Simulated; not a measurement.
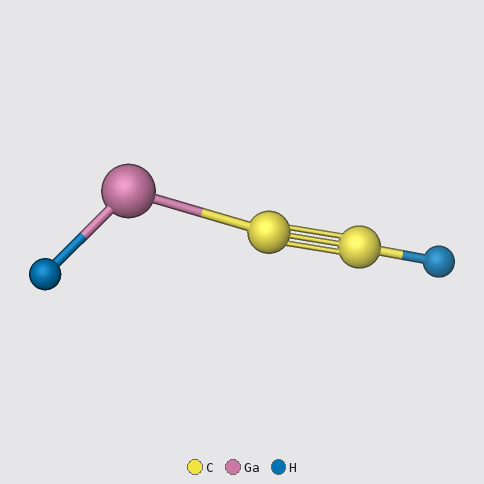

State: neutral, doublet. The computed structure is the end point of a PBE0-D4/def2-TZVP optimisation. No frequency run is at hand to confirm it as a minimum. Method: UHF-CCSD(T), frozen core/def2-TZVPP.

> Estimate the ⟨S²⟩ of the determinant.

0.767.

> Estimate the T1 diagnostic.

0.017.

Timing: a run of the CCSD(T)/def2-TZVPP calculation behind this (5 atoms in its input) took 82 s on 2 threads of Arm Neoverse V1. The host was shared, so the time is rough. The program was a development build.
